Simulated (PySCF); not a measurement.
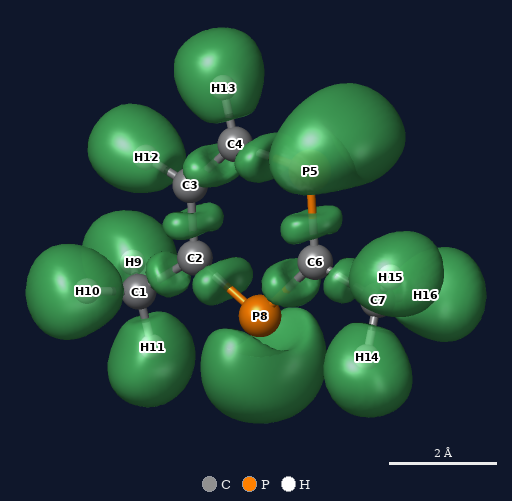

C$_{6}$H$_{8}$P$_{2}$ (SMILES Cc1ccpc(C)p1). Isosurface of the ELF at 0.8 (green), seen at a tilt. Only the valence region is drawn (cores and ρ < 0.01 e/Å³ removed).

Geometry: GFN2-xTB.

These are results of PBE0/pcSseg-1, SCF density, gas phase, non-relativistic in PySCF, not measurements.

```xyz
16

C    -2.2780   -1.4120    0.1533
C    -1.1252   -0.4564    0.0069
C    -1.4066    0.8555   -0.3348
C    -0.5062    1.8873   -0.4968
P     1.2169    1.8608   -0.3190
C     1.5524    0.2039    0.0973
C     3.0122   -0.1343    0.2833
P     0.4563   -1.1308    0.3119
H    -2.9212   -1.3772   -0.7255
H    -2.8827   -1.1441    1.0207
H    -1.9221   -2.4322    0.2870
H    -2.4542    1.0948   -0.4905
H    -0.9096    2.8578   -0.7651
H     3.1342   -1.0058    0.9258
H     3.5566    0.7047    0.7152
H     3.4696   -0.3629   -0.6811
```

**Where are the electrons localised?**

At this value the surface marks out four regions between bonded C–C atoms (shared pairs), four regions between bonded C–P atoms (shared pairs), eight regions around hydrogen nuclei and two lobes on P, pointing away from the bonds (lone pairs).

Values along some short contacts:
C–C (1.38 Å): the ELF peaks at about 0.95 between the atoms (a covalent bond). C–P (1.73 Å): the ELF peaks at about 0.95 between the atoms (a covalent bond).

Run time: the PBE0/pcSseg-1 NMR shielding run behind this (16 atoms in its input) took 39 s of wall time on one thread of Arm Neoverse V1, with a peak memory of 0.77 GiB. The host was shared with other jobs.
